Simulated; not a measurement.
# Band gap in an electric field: 1T-CdCl₂ five layers, AA

Runs of 1T-CdCl₂ five layers, AA, by PBE; each point is a run of its own.

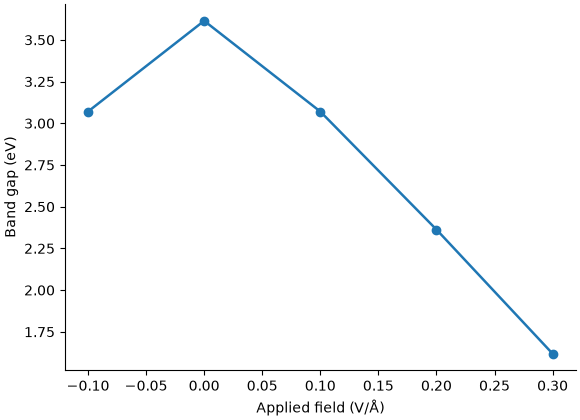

Without a field the gap is 3.61 eV; at 0.3 V/Å it is 1.62 eV.

| Applied field (V/Å) | Band gap (eV) |
| --- | --- |
| −0.1 | 3.07 |
| 0 | 3.61 |
| 0.1 | 3.07 |
| 0.2 | 2.36 |
| 0.3 | 1.62 |

Values given without a source come from calculations.

Measured cost of this study's runs, whether or not they are used above (PBE-D3(BJ), CdCl2, 15 atoms, k-mesh 12×12×1, cutoff 420 eV), all on 4 threads of Arm Neoverse N1, shared host:

| run | runs | wall time |
| --- | --- | --- |
| SCF, bands and DOS | 1 | 2.8 min |
| SCF and bands | 4 | 2.9 to 3.1 min each |
